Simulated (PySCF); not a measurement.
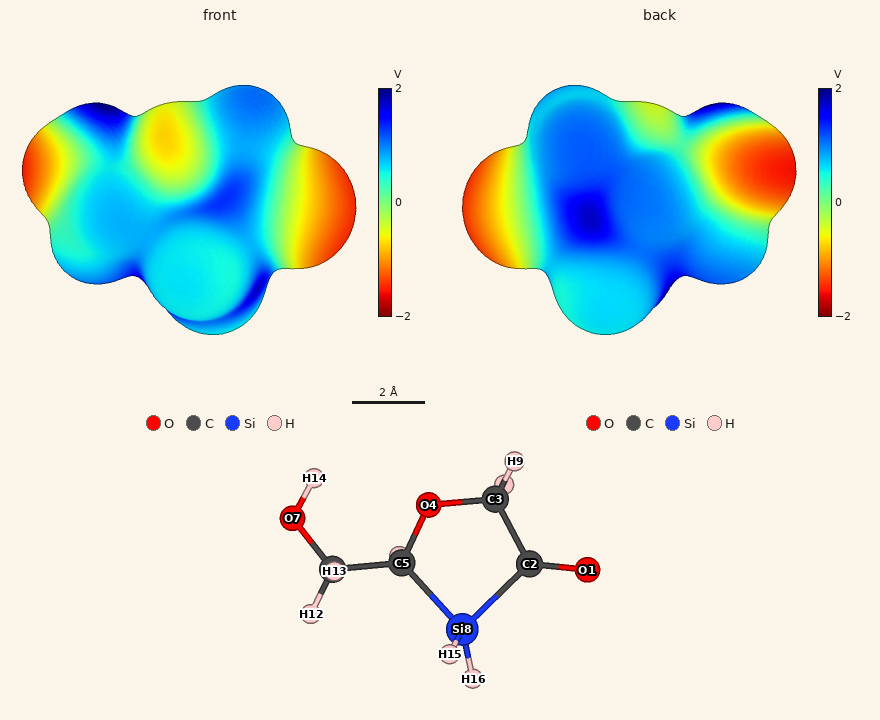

Figure 1: C4H8O3Si. The electrostatic potential painted on the density surface at 0.002 e/bohr³, seen from the front and from behind; red is negative and blue positive. The bare structure is drawn below in the same view.

Geometry: GFN2-xTB.

Method: CAM-B3LYP/def2-SVPD, SCF density, gas phase (PySCF 2.14.0).

Input file:

```
{"job": {"kind": "uv", "xc": "CAM-B3LYP", "basis": "def2-SVPD", "nstates": 8, "ntriplets": 3}, "charge": 0, "multiplicity": 1}
O      3.152426     0.995010    -0.365885
C      2.003239     0.661934    -0.238453
C      0.834366     1.635278    -0.208288
O     -0.314447     1.012217     0.292136
C     -0.500284    -0.298121    -0.270509
C     -1.637098    -0.953341     0.506205
O     -2.857242    -0.287262     0.323789
Si     1.231481    -1.104075    -0.119456
H      1.042993     2.502112     0.421650
H      0.679478     1.981675    -1.244974
H     -0.820757    -0.183166    -1.319206
H     -1.786347    -1.974241     0.149300
H     -1.368324    -0.981621     1.571551
H     -2.709044     0.643312     0.531634
H      1.452798    -1.680110     1.201797
H      1.589164    -1.960658    -1.242702
```

Command:

```sh
OMP_NUM_THREADS=1 python probes_run.py task.json out
```

Which sites attract a positive test charge, and which a negative one?

Answer. A positive charge is drawn to the negative regions and a negative charge to the positive ones. The most negative region (about −1.5 V, or −35 kcal/mol for a unit charge) lies over O7, the most positive (about +1.9 V, or +44 kcal/mol for a unit charge) over Si8 and H14. O7 is a likely acceptor of a hydrogen bond.

How polar is the molecule by this calculation?

Answer. Its dipole moment is 0.86 D.

The TDDFT CAM-B3LYP/def2-SVPD run behind this (16 atoms in its input) needed 76 s (wall time) on one thread of Arm Neoverse V2, with a peak memory of 1.1 GiB. The host was shared with other jobs.
